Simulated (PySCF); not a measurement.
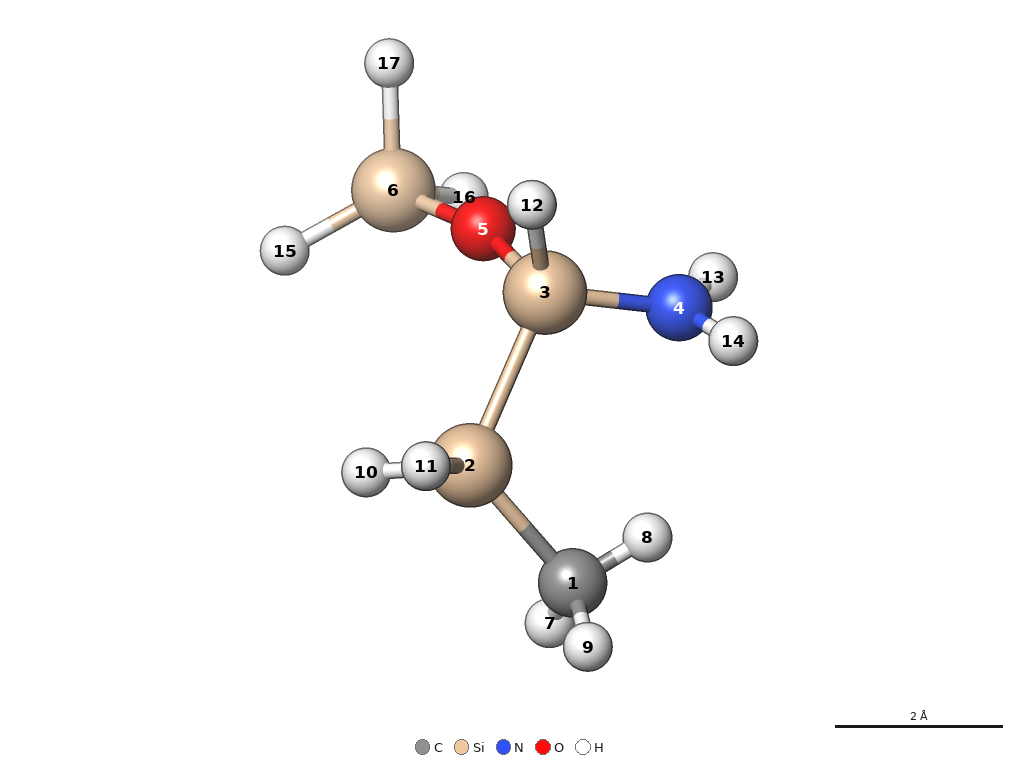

Atoms carry their numbers in the input. Geometry: a frame of a GFN2-xTB molecular-dynamics simulation, not a minimum.

What are the angles C1–Si2–Si3, C1–Si2–H11, Si2–C1–H7, Si2–C1–H9, Si2–Si3–O5, Si3–Si2–H11, Si3–N4–H13, Si3–N4–H14, Si3–O5–Si6, N4–Si3–H12, O5–Si6–H15, O5–Si6–H16?

| angle | degrees |
| --- | --- |
| C1–Si2–Si3 | 113.1 |
| C1–Si2–H11 | 117.3 |
| Si2–C1–H7 | 113.2 |
| Si2–C1–H9 | 113.4 |
| Si2–Si3–O5 | 108.1 |
| Si3–Si2–H11 | 102.1 |
| Si3–N4–H13 | 129.2 |
| Si3–N4–H14 | 110.9 |
| Si3–O5–Si6 | 163.1 |
| N4–Si3–H12 | 115.6 |
| O5–Si6–H15 | 119.6 |
| O5–Si6–H16 | 100.8 |

Run time: the PBE0/pcSseg-1 NMR shielding run behind this (17 atoms in its input) needed 64 s of wall time on one thread (processor not recorded).
